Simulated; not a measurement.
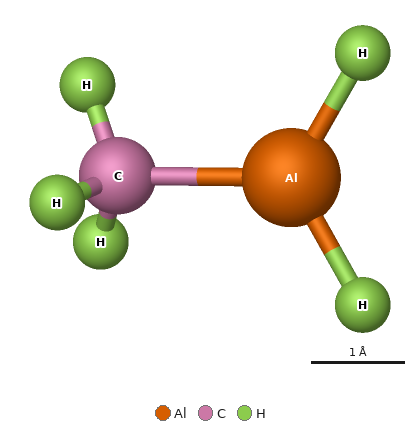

The input geometry (ball-and-stick view, seen at a tilt). Sticks mark near contacts. Bond lengths as drawn: Al–C 1.96 Å, Al–H 1.58 Å and C–H 1.09 Å.

**Molecular dynamics, with input and output: CH5Al (part 1 of 2)**

- system: CH5Al
- method: RHF/def2-TZVP

One setting was made poor on purpose. It belongs to a series of runs on one base structure; here: dynamics from the start.

**What the program printed**
```
Engine: dft, aarch64-unknown-linux-gnu
Functional definition: HF
  exchange = exact_x
  correlation = 0
770 factors; their error is unknown
mean field evaluation 1: about -7690.7164 eV, gradient 2.7e1 eV
mean field evaluation 2: about -7692.3323 eV, gradient 1.1e1 eV
mean field evaluation 4: about -7692.6837 eV, gradient 2.3e-1 eV
mean field evaluation 8: about -7692.7567 eV, gradient 1.9e-1 eV
mean field -7692.75675435 eV, -282.7035963846 hartree, gradient 7.0e-6 eV, S^2 0.000000; 0 other end points of the search recorded, 0 dependent functions left out
the calculation of the forces begins
reference -7692.75675435 eV, -282.7035963846 hartree; 12, 12 occupied and 86, 86 virtual orbitals, 770 factors
md step     0: t =     0.00 fs  T =  2571.4 K  F+E_penalty+E_count = -7692.75675435 eV  E_kin = 2.326680 eV  (30 SCF iters)
these checks for a lower state are left out or cut short: starts, cluster_reference, orbital_swaps, neighbouring_geometries, increment
770 factors; their error is unknown
mean field evaluation 16: about -7690.4486 eV, gradient 2.5e-3 eV
mean field -7690.52142752 eV, -282.6214496388 hartree, gradient 6.3e-6 eV, S^2 0.000000; 0 other end points of the search recorded, 0 dependent functions left out
[... from here on the field's lines of each further geometry are left out, up to the last ...]
md step     1: t =     2.50 fs  T =  2407.7 K  F+E_penalty+E_count = -7690.52142752 eV  E_kin = 2.178552 eV  (31 SCF iters)
md step     2: t =     5.00 fs  T =  4409.4 K  F+E_penalty+E_count = -7690.17407453 eV  E_kin = 3.989712 eV  (32 SCF iters)
md step     3: t =     7.50 fs  T =  2323.1 K  F+E_penalty+E_count = -7688.36840622 eV  E_kin = 2.101956 eV  (36 SCF iters)
md step     4: t =    10.00 fs  T =  1529.4 K  F+E_penalty+E_count = -7687.72573878 eV  E_kin = 1.383869 eV  (36 SCF iters)
md step     5: t =    12.50 fs  T =  2422.0 K  F+E_penalty+E_count = -7687.63536117 eV  E_kin = 2.191507 eV  (37 SCF iters)
md step     6: t =    15.00 fs  T =  3983.1 K  F+E_penalty+E_count = -7689.59933668 eV  E_kin = 3.604016 eV  (34 SCF iters)
md step     7: t =    17.50 fs  T =  2834.4 K  F+E_penalty+E_count = -7689.42487453 eV  E_kin = 2.564603 eV  (32 SCF iters)
md step     8: t =    20.00 fs  T =  4614.1 K  F+E_penalty+E_count = -7687.23060969 eV  E_kin = 4.174971 eV  (32 SCF iters)
md step     9: t =    22.50 fs  T = 11226.1 K  F+E_penalty+E_count = -7686.47667166 eV  E_kin = 10.157612 eV  (32 SCF iters)
md step    10: t =    25.00 fs  T =  8611.3 K  F+E_penalty+E_count = -7685.18643346 eV  E_kin = 7.791661 eV  (36 SCF iters)
md step    11: t =    27.50 fs  T =  7846.7 K  F+E_penalty+E_count = -7683.40488400 eV  E_kin = 7.099815 eV  (38 SCF iters)
md step    12: t =    30.00 fs  T =  7597.1 K  F+E_penalty+E_count = -7682.03404299 eV  E_kin = 6.873981 eV  (39 SCF iters)
md step    13: t =    32.50 fs  T =  5468.4 K  F+E_penalty+E_count = -7680.47571642 eV  E_kin = 4.947918 eV  (43 SCF iters)
md step    14: t =    35.00 fs  T =  4908.7 K  F+E_penalty+E_count = -7680.64306932 eV  E_kin = 4.441452 eV  (42 SCF iters)
md step    15: t =    37.50 fs  T =  6225.2 K  F+E_penalty+E_count = -7681.69407099 eV  E_kin = 5.632704 eV  (38 SCF iters)
md step    16: t =    40.00 fs  T =  4883.8 K  F+E_penalty+E_count = -7682.56898516 eV  E_kin = 4.419002 eV  (116 SCF iters)
md step    17: t =    42.50 fs  T =  4606.5 K  F+E_penalty+E_count = -7682.09294796 eV  E_kin = 4.168010 eV  (38 SCF iters)
md step    18: t =    45.00 fs  T =  4079.3 K  F+E_penalty+E_count = -7681.53466265 eV  E_kin = 3.691006 eV  (39 SCF iters)
md step    19: t =    47.50 fs  T =  1724.2 K  F+E_penalty+E_count = -7679.84780990 eV  E_kin = 1.560079 eV  (42 SCF iters)
md step    20: t =    50.00 fs  T =  2422.9 K  F+E_penalty+E_count = -7680.67721816 eV  E_kin = 2.192280 eV  (42 SCF iters)
md step    21: t =    52.50 fs  T =  4119.5 K  F+E_penalty+E_count = -7682.68875496 eV  E_kin = 3.727423 eV  (40 SCF iters)
md step    22: t =    55.00 fs  T = 62763.6 K  F+E_penalty+E_count = -7668.15108701 eV  E_kin = 56.789780 eV  (41 SCF iters)
md step    23: t =    57.50 fs  T = 263886.0 K  F+E_penalty+E_count = -7674.68968292 eV  E_kin = 238.769315 eV  (121 SCF iters)
md step    24: t =    60.00 fs  T = 233408.4 K  F+E_penalty+E_count = -7670.30255582 eV  E_kin = 211.192614 eV  (51 SCF iters)
md step    25: t =    62.50 fs  T = 215933.1 K  F+E_penalty+E_count = -7670.68118848 eV  E_kin = 195.380554 eV  (41 SCF iters)
md step    26: t =    65.00 fs  T = 247838.1 K  F+E_penalty+E_count = -7662.28285202 eV  E_kin = 224.248881 eV  (51 SCF iters)
md step    27: t =    67.50 fs  T = 504893.2 K  F+E_penalty+E_count = -7652.00338958 eV  E_kin = 456.837476 eV  (89 SCF iters)
md step    28: t =    70.00 fs  T = 780030.1 K  F+E_penalty+E_count = -7661.73505926 eV  E_kin = 705.786823 eV  (173 SCF iters)
md step    29: t =    72.50 fs  T = 701172.6 K  F+E_penalty+E_count = -7661.31028462 eV  E_kin = 634.434988 eV  (239 SCF iters)
md step    30: t =    75.00 fs  T = 635765.8 K  F+E_penalty+E_count = -7660.62331713 eV  E_kin = 575.253651 eV  (193 SCF iters)
md step    31: t =    77.50 fs  T = 571324.4 K  F+E_penalty+E_count = -7660.07857837 eV  E_kin = 516.945757 eV  (158 SCF iters)
md step    32: t =    80.00 fs  T = 514589.1 K  F+E_penalty+E_count = -7659.76930170 eV  E_kin = 465.610542 eV  (196 SCF iters)
md step    33: t =    82.50 fs  T = 469886.0 K  F+E_penalty+E_count = -7659.68790089 eV  E_kin = 425.162262 eV  (139 SCF iters)
md step    34: t =    85.00 fs  T = 423787.3 K  F+E_penalty+E_count = -7659.81835146 eV  E_kin = 383.451186 eV  (361 SCF iters)
md step    35: t =    87.50 fs  T = 380985.7 K  F+E_penalty+E_count = -7659.95408201 eV  E_kin = 344.723442 eV  (258 SCF iters)
md step    36: t =    90.00 fs  T = 345763.1 K  F+E_penalty+E_count = -7659.81328961 eV  E_kin = 312.853391 eV  (640 SCF iters)
md step    37: t =    92.50 fs  T = 314051.4 K  F+E_penalty+E_count = -7659.82115002 eV  E_kin = 284.160023 eV  (298 SCF iters)
md step    38: t =    95.00 fs  T = 284935.6 K  F+E_penalty+E_count = -7659.86968274 eV  E_kin = 257.815417 eV  (280 SCF iters)
md step    39: t =    97.50 fs  T = 261553.2 K  F+E_penalty+E_count = -7659.82388338 eV  E_kin = 236.658571 eV  (229 SCF iters)
the calculation of the forces begins
reference -7659.80802528 eV, -281.4927529245 hartree; 12, 12 occupied and 86, 86 virtual orbitals, 770 factors
770 factors; their error is unknown
mean field evaluation 992: about -7514.3614 eV, gradient 1.4e2 eV
mean field evaluation 1024: about -7659.5408 eV, gradient 1.3e1 eV
mean field evaluation 1056: about -7649.3355 eV, gradient 2.1e1 eV
mean field evaluation 1088: about -7645.4931 eV, gradient 2.0e1 eV
mean field evaluation 1120: about -7645.4438 eV, gradient 1.4e1 eV
mean field evaluation 1152: about -7646.3581 eV, gradient 3.8e0 eV
mean field evaluation 1184: about -7659.2769 eV, gradient 6.4e0 eV
mean field -7659.80802528 eV, -281.4927529245 hartree, gradient 3.5e-8 eV, S^2 0.000000; 4 other end points of the search recorded, 0 dependent functions left out
the calculation of the forces begins
reference -7659.80802528 eV, -281.4927529245 hartree; 12, 12 occupied and 86, 86 virtual orbitals, 770 factors
md step    40: t =   100.00 fs  T = 234706.4 K  F+E_penalty+E_count = -7659.80802528 eV  E_kin = 212.367026 eV  (569 SCF iters)
```

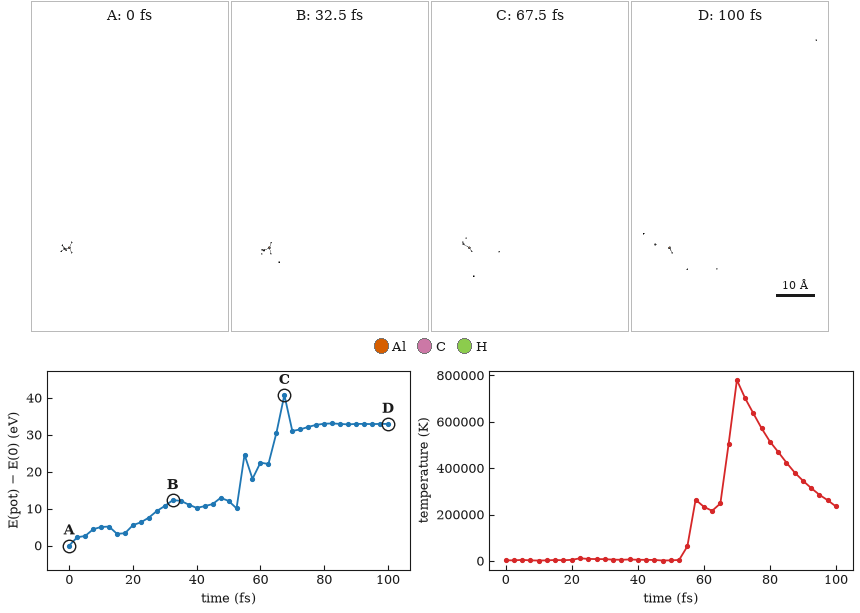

Frames of the molecular dynamics (ball-and-stick, seen at a tilt) above the curves, on which the letters mark them. The trajectory kept here has 41 frames over 100 fs. The temperature starts at 2571 K, ranges from 1529 to 780030 K and averages 354944 K over the second half. The potential energy ends 32.949 eV above its first value. After an unweighted best fit of the last frame on the first, the root-mean-square displacement is 38.88 Å, and H4 has moved furthest (64.23 Å).

```
Total energy: -7659.80802528 eV, -281.4927529245 hartree
Atom 0 at     2.490458     0.490260    -0.590114 Å, force     0.348834     0.397354    -0.471315 eV/Å
Atom 1 at     3.538097    -2.187652     3.079971 Å, force    -0.004902     0.010762    -0.014850 eV/Å
Atom 2 at   -63.670245    -0.429010   -17.227710 Å, force     0.001073    -0.000018    -0.000564 eV/Å
Atom 3 at    -2.172884    12.405623    64.154751 Å, force     0.000186    -0.000114    -0.001752 eV/Å
Atom 4 at     4.551934     8.265186     0.786648 Å, force    -0.000192     0.000095     0.001750 eV/Å
Atom 5 at     3.307358     1.464943    -1.751950 Å, force    -0.343926    -0.408096     0.486167 eV/Å
Atom 6 at     4.524072    -1.580892   -53.087494 Å, force    -0.001073     0.000018     0.000564 eV/Å
Dipole moment:    -0.018589    -0.014483     0.028076 e Å
```

**Trajectory as extended XYZ (Å, eV, eV/Å), 41 frames, from step=0 to step=40**
```
7
Properties=species:S:1:pos:R:3:forces:R:3 step=0 time_fs=0.0 energy=-7692.75675 temperature=2571.4
Al   -0.0054   -0.0053    0.0010   -0.0019  -0.0012  -0.0054
C    -0.0072   -0.0124    1.9623   -0.0037  -0.0076  -0.0030
H    -0.9678   -0.2962    2.3805   -0.0035   0.0000   0.0017
H     0.7493   -0.6822    2.3628    0.0055  -0.0022   0.0014
H     0.2286    0.9818    2.3401    0.0029   0.0088   0.0001
H     1.3616    0.0070   -0.7965    0.0009   0.0011   0.0042
H    -1.3591    0.0073   -0.8186   -0.0002   0.0012   0.0010
7
Properties=species:S:1:pos:R:3:forces:R:3 step=1 time_fs=2.5 energy=-7690.52143 temperature=2407.7
Al   -0.0048   -0.0070   -0.0054   -1.8753  -0.6165   2.9748
C    -0.0213    0.0200    2.0014   -2.6130 -15.2858  -1.3713
H    -1.0327   -0.3719    2.4294    2.3596   1.3473  -0.4272
H     0.9219   -0.7140    2.3227   -2.8163   2.1751  -0.6460
H     0.2149    0.8748    2.0446    2.9381  12.2246   2.2621
H     1.2554   -0.0239   -0.5875    3.7688   0.0935  -1.7213
H    -1.1437   -0.0241   -0.9344   -1.7619   0.0619  -1.0710
7
Properties=species:S:1:pos:R:3:forces:R:3 step=2 time_fs=5.0 energy=-7690.17407 temperature=4409.4
Al   -0.0043   -0.0056   -0.0062    0.3126  -0.2485   2.0825
C    -0.0478   -0.0143    2.0464    3.1868   1.7357  -3.7467
H    -0.9634   -0.3575    2.4862    0.0789   0.9575   0.9156
H     0.9301   -0.6263    2.2529   -2.1909   1.8428   0.2600
H     0.3356    1.4925    1.8723   -1.3948  -4.4678   1.3347
H     1.4340   -0.0138   -0.4744    1.1568   0.0978  -0.3594
H    -0.9887   -0.0610   -1.1522   -1.1494   0.0825  -0.4867
7
Properties=species:S:1:pos:R:3:forces:R:3 step=3 time_fs=7.5 energy=-7688.36841 temperature=2323.1
Al   -0.0006   -0.0114   -0.0062    1.8075   0.1798   0.2924
C    -0.0680   -0.0294    2.0888   -1.2439   4.3971  -6.8543
H    -0.9004   -0.2735    2.6039   -2.1515   0.3233   2.2210
H     0.8083   -0.4536    2.2172    4.2184  -1.3521   1.7535
H     0.3842    1.7914    1.7692   -1.1111  -3.6727   0.9324
H     1.6951    0.0064   -0.3854   -1.5368  -0.0423   0.3678
H    -0.8717   -0.1232   -1.4181    0.0173   0.1669   1.2872
7
Properties=species:S:1:pos:R:3:forces:R:3 step=4 time_fs=10.0 energy=-7687.72574 temperature=1529.4
Al    0.0010   -0.0225   -0.0079    2.3088   0.1904  -0.2244
C    -0.0940   -0.0221    2.1027   -0.5947   1.1107  -2.3312
H    -0.9775   -0.1902    2.8668    2.6355   1.0592  -1.6865
H     0.9415   -0.3967    2.2598   -1.1949   0.7446   0.8595
H     0.4087    1.8474    1.7057   -1.1192  -3.2881   0.7604
H     1.8378    0.0129   -0.2649   -2.2650  -0.1140   0.3221
H    -0.7296   -0.1991   -1.6407    0.2295   0.2972   2.3001
7
Properties=species:S:1:pos:R:3:forces:R:3 step=5 time_fs=12.5 energy=-7687.63536 temperature=2422.0
Al    0.0106   -0.0269   -0.0129    2.6870  -0.0028   0.3275
C    -0.1213   -0.0104    2.1039    1.5663   1.5319  -0.2068
H    -0.9371   -0.0435    3.0511    2.9045   0.4589  -3.2262
H     1.0423   -0.3266    2.3086   -3.6020   1.0250   0.0973
H     0.3726    1.7415    1.6848   -1.2289  -3.2747   0.7632
H     1.8241    0.0159   -0.0998   -2.0662  -0.1055   0.0310
H    -0.5008   -0.2586   -1.6982   -0.2606   0.3672   2.2140
7
Properties=species:S:1:pos:R:3:forces:R:3 step=6 time_fs=15.0 energy=-7689.59934 temperature=3983.1
Al    0.0328   -0.0288   -0.0176    2.6975  -0.4011   2.0324
C    -0.1457    0.0108    2.0874    1.6990   3.9085  -0.2434
H    -0.7533    0.1193    3.0842    0.8445  -0.2931  -2.7787
H     0.9356   -0.2070    2.3503   -1.6436  -0.1051  -0.2793
H     0.2542    1.4563    1.7400   -1.3569  -3.3793   0.9048
H     1.7351    0.0436    0.1022   -1.2350   0.0220  -0.3672
H    -0.2499   -0.3037   -1.5822   -1.0055   0.2480   0.7313
7
Properties=species:S:1:pos:R:3:forces:R:3 step=7 time_fs=17.5 energy=-7689.42487 temperature=2834.4
Al    0.0640   -0.0263   -0.0156    1.8619  -0.6580   3.9536
C    -0.1638    0.0525    2.0579   -4.4378  -0.2196  -6.3679
H    -0.5224    0.2524    2.9436   -4.4295  -0.1954   4.3307
H     0.7089   -0.1316    2.3546    7.6735  -3.0868   1.4401
H     0.0686    1.0265    1.8812    0.6378   4.0277  -1.2193
H     1.6277    0.1173    0.2823    0.0700   0.3011  -0.6095
H    -0.0757   -0.3151   -1.4587   -1.3758  -0.1690  -1.5277
7
Properties=species:S:1:pos:R:3:forces:R:3 step=8 time_fs=20.0 energy=-7687.23061 temperature=4614.1
Al    0.1074   -0.0243   -0.0015    0.3019  -0.7611   2.2321
C    -0.2068    0.0895    1.9966   -1.2689 -20.0322   5.0250
H    -0.5511    0.3753    3.0313   -2.0317  -2.1556  -0.9101
H     0.9239   -0.2480    2.4268   -3.1034   0.2599  -1.8222
H    -0.0400    0.8841    1.9457    5.5262  22.2217  -3.0454
H     1.5159    0.2435    0.4355    1.6911   0.6233  -0.7951
H     0.0059   -0.3228   -1.4945   -1.1151  -0.1560  -0.6843
7
Properties=species:S:1:pos:R:3:forces:R:3 step=9 time_fs=22.5 energy=-7686.47667 temperature=11226.1
Al    0.1554   -0.0314    0.0179    0.4260   0.5752   0.1431
C    -0.2526    0.0284    1.9662    3.4675   2.7137   5.2099
H    -0.6617    0.3185    3.0496   -0.3882  -1.2366  -3.3668
H     0.9317   -0.3053    2.3946   -3.7668   1.1362  -1.6812
H     0.2199    2.0065    1.7998   -0.8164  -3.1656  -0.0932
H     1.4839    0.4067    0.5557    1.9155  -0.0358  -1.2296
H     0.0282   -0.3336   -1.5928   -0.8378   0.0129   1.0178
7
Properties=species:S:1:pos:R:3:forces:R:3 step=10 time_fs=25.0 energy=-7685.18643 temperature=8611.3
Al    0.2071   -0.0362    0.0330    0.8123   1.2763  -0.5558
C    -0.2824   -0.0128    1.9663    0.7366   0.5941  -1.2093
H    -0.7700    0.1797    2.8557   -2.0270   0.4118   1.0289
H     0.7012   -0.2710    2.2707    0.8463  -0.1061   0.4059
H     0.3981    2.8639    1.6641   -0.6015  -1.7045   0.0209
H     1.5301    0.5634    0.6167    0.7881  -0.4852  -1.1719
H     0.0346   -0.3525   -1.6067   -0.5549   0.0136   1.4814
7
Properties=species:S:1:pos:R:3:forces:R:3 step=11 time_fs=27.5 energy=-7683.40488 temperature=7846.7
Al    0.2603   -0.0373    0.0442    1.1065   1.7361  -0.0896
C    -0.3128   -0.0596    1.9563  -11.0176   2.7320  -3.9856
H    -1.0062    0.0515    2.7607   -0.3310   0.1125  -0.0956
H     0.5268   -0.2705    2.1690   11.3090  -2.5780   4.3259
H     0.4920    3.5990    1.5379   -0.3608  -1.0516   0.0282
H     1.6120    0.7134    0.6161   -0.3035  -0.8788  -1.0247
H     0.0180   -0.4114   -1.5071   -0.4026  -0.0722   0.8414
7
Properties=species:S:1:pos:R:3:forces:R:3 step=12 time_fs=30.0 energy=-7682.03404 temperature=7597.1
Al    0.3070   -0.0343    0.0518    1.7160   2.3474   2.1540
C    -0.3924   -0.1034    1.9267    3.2533  -1.3754   1.2424
H    -1.2413   -0.0959    2.6882    1.9101   0.0259  -1.0807
H     1.0351   -0.4622    2.3290   -5.2180   1.2621  -0.3700
H     0.5975    4.2449    1.3997   -0.2261  -0.6659   0.0381
H     1.6613    0.8529    0.5837   -0.8645  -1.0462  -1.1470
H    -0.0355   -0.4935   -1.3335   -0.5708  -0.5479  -0.8369
7
Properties=species:S:1:pos:R:3:forces:R:3 step=13 time_fs=32.5 energy=-7680.47572 temperature=5468.4
Al    0.3532   -0.0234    0.0632    1.5691   2.3320   2.8830
C    -0.4466   -0.1633    1.8977    3.0155  -1.2068   0.8457
H    -1.3394   -0.2591    2.5723    1.6952   0.1383  -0.4112
H     1.2123   -0.5450    2.4675   -4.7194   0.9378  -0.8410
H     0.7734    4.7901    1.2609   -0.1533  -0.4503   0.0296
H     1.6402    0.9413    0.5228   -0.7499  -0.9156  -0.9959
H    -0.1162   -0.6054   -1.1942   -0.6572  -0.8354  -1.5103
7
Properties=species:S:1:pos:R:3:forces:R:3 step=14 time_fs=35.0 energy=-7680.64307 temperature=4908.7
Al    0.4002   -0.0038    0.0823   -0.8222   0.0428   0.5244
C    -0.4813   -0.2393    1.8722    6.9700  -0.1744  -1.2908
H    -1.2916   -0.4077    2.4504   -2.0719  -0.4935   2.2807
H     1.1135   -0.5237    2.5884   -4.6408   0.6839  -1.3865
H     0.9897    5.2017    1.1122   -0.1163  -0.3529   0.0199
H     1.5899    0.9423    0.4205    0.2148  -0.1361  -0.5847
H    -0.2596   -0.8254   -1.1468    0.4665   0.4302   0.4370
7
Properties=species:S:1:pos:R:3:forces:R:3 step=15 time_fs=37.5 energy=-7681.69407 temperature=6225.2
Al    0.4479    0.0200    0.1011   -3.6620  -2.6298  -0.8922
C    -0.4783   -0.3188    1.8519    5.3173   0.0288   2.1145
H    -1.3369   -0.5355    2.4498   -0.1748  -0.0394   0.1252
H     0.7676   -0.4359    2.6699   -4.5078   0.3369  -2.3379
H     1.2363    5.5153    0.9735   -0.0995  -0.3081   0.0129
H     1.5742    0.9076    0.2906    1.7574   1.1173  -0.1380
H    -0.4102   -1.0599   -1.0650    1.3695   1.4943   1.1156
```

The run behind this (7 atoms in its input) took 52 s of wall time on one thread of Arm Neoverse V1, with a peak memory of 0.19 GiB. The command was `dft run input.yaml --threads 1 --pin off --max-ram 2048MiB --backend cpu --events-out ev --progress --plain --runs-dir out`. The host was shared, so the time is rough. The program was a development build.
